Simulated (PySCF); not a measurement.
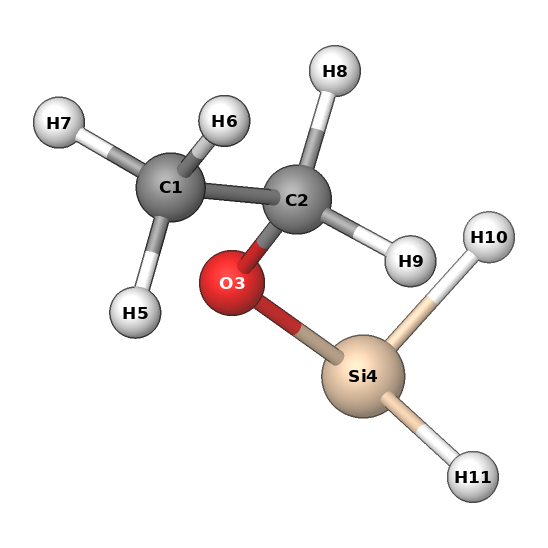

The species has charge −1 and is a spin singlet. Geometry: an image of a reaction path computed with GFN2-xTB, not a minimum. Method: B3LYP/pcJ-1 indirect spin-spin coupling, non-relativistic, gas phase (PySCF 2.14.0). Isotopes: 13C, 1H, 17O, 29Si.

Give the spin–spin coupling constants of these pairs, with the number of bonds between them: O3/Si4, Si4/H10, Si4/H11, C2/Si4, C1/Si4, Si4/H9.

```
    pair  bonds apart  J (Hz)
 O3, Si4            1   −84.9
Si4, H10            1   −73.0
Si4, H11            1   −74.2
 C2, Si4            2    10.5
 C1, Si4            3     2.1
 Si4, H9            3    −3.1
```

The B3LYP/pcJ-1 indirect spin-spin coupling run behind this (11 atoms in its input) needed 17 s of wall time on one thread of Intel Xeon Platinum 8488C, with a peak memory of 0.77 GiB. The host was shared, so the time is rough.
